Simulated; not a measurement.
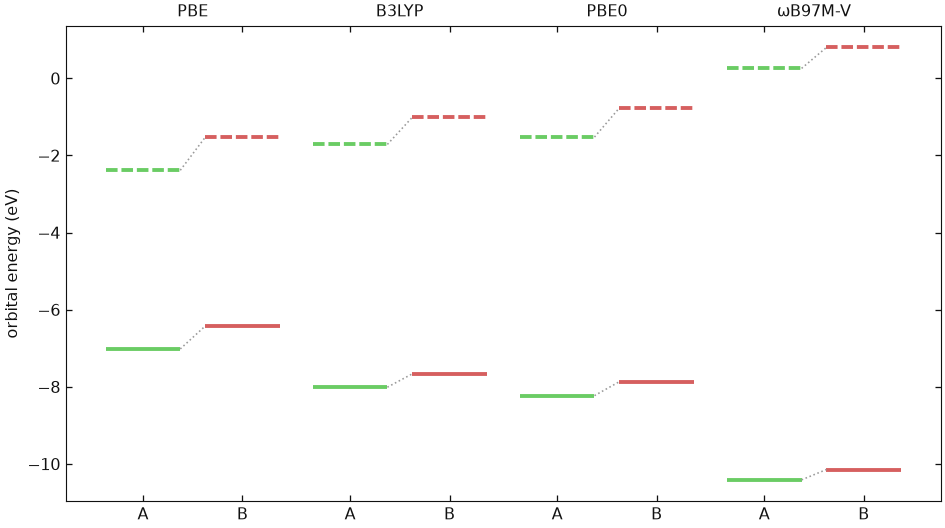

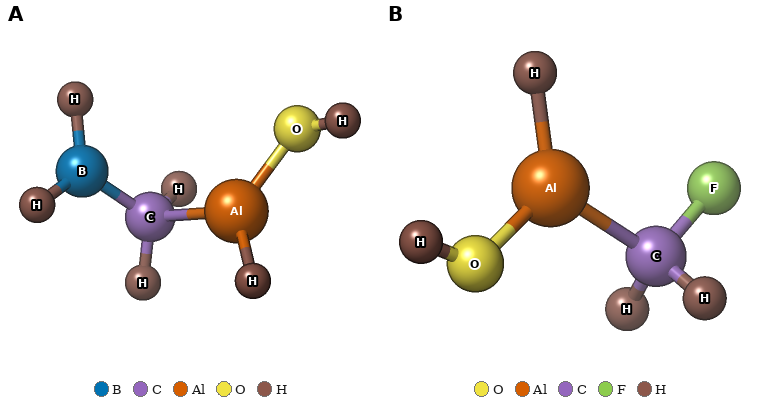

One change: A, CH₆AlBO (SMILES B[CH2][AlH][OH]), becomes B, CH₄AlFO (SMILES [OH][AlH][CH2]F). BH₂ on C is replaced by F. HOMO (solid) and LUMO (dashed) computed in def2-TZVPP at PBE0-D4/def2-TZVP geometries, both minima by their frequencies, gas phase. Empty levels above zero depend strongly on the basis.

Question: What does the change do to HOMO and LUMO?

Answer: PBE: the HOMO rises by 0.59 eV, the LUMO rises by 0.85 eV, and the separation goes from 4.63 to 4.89 eV. B3LYP: the HOMO rises by 0.34 eV, the LUMO rises by 0.70 eV, and the separation goes from 6.30 to 6.65 eV. PBE0: the HOMO rises by 0.36 eV, the LUMO rises by 0.75 eV, and the separation goes from 6.71 to 7.10 eV. ωB97M-V: the HOMO rises by 0.27 eV, the LUMO rises by 0.54 eV, and the separation goes from 10.67 to 10.95 eV.

Question: Do the functionals agree on the effect?

Answer: They agree on the direction for both levels; the HOMO shift lies between 0.27 and 0.59 eV and the LUMO shift between 0.54 and 0.85 eV, while the separations themselves differ by up to 6.1 eV between functionals.

Caveats: one conformer of each flexible molecule.
